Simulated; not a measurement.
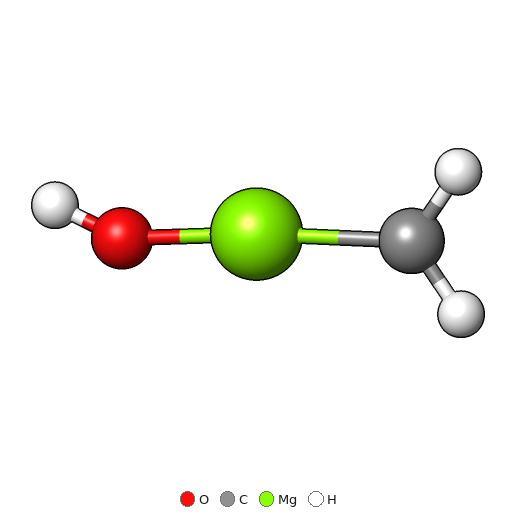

Rendered structure (ball-and-stick style).

The species is neutral and a spin doublet. The geometry was computed by an optimisation with PBE-D4/def2-SVP. No frequency run is at hand to confirm it as a minimum.

Question: Count the atoms of each element.

Answer: CH₃MgO, 6 atoms: 1 carbon, 3 hydrogen, 1 magnesium and 1 oxygen.

Question: Count the bonded pairs by element.

Answer: 2 C–H, 1 C–Mg, 1 O–H, 1 Mg–O. Sticks follow a distance rule.

A run of the calculation behind this (6 atoms in its input) needed 41 s of wall time on 2 threads of Intel Xeon Platinum 8259CL. The host was shared with other jobs. The program was a development build.
